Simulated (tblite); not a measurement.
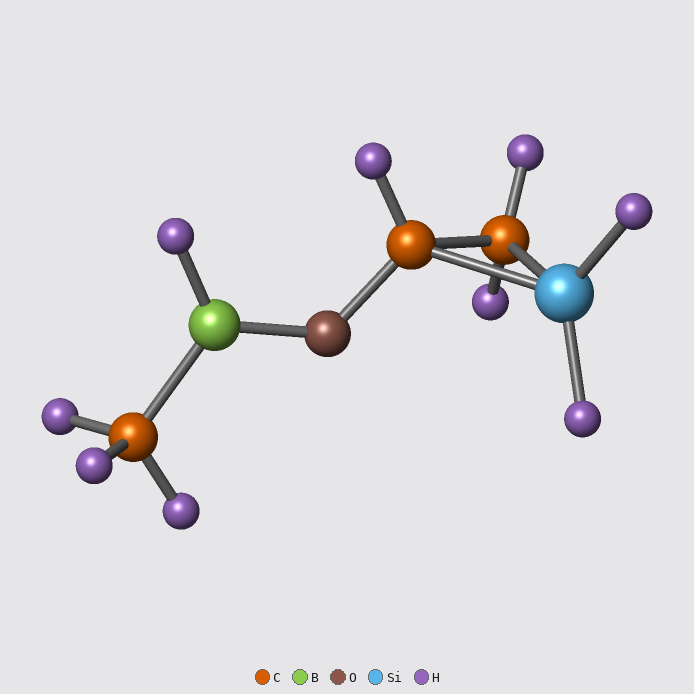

Source: calculation with tblite.

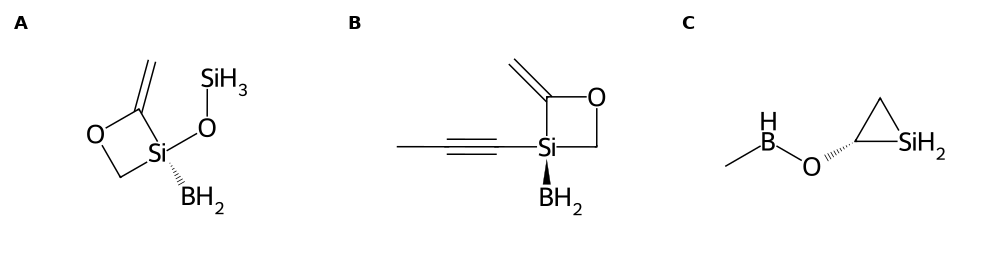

**The first picture shows one of the molecules drawn in the second. Which?**

C, `CBO[C@@H]1C[SiH2]1`.

Timing: 3 timed runs behind this (inputs of 15 to 18 atoms) took 1.2 to 5.2 s of wall time each, on one thread of Intel Xeon at 2.5 GHz. The hosts were shared with other jobs.
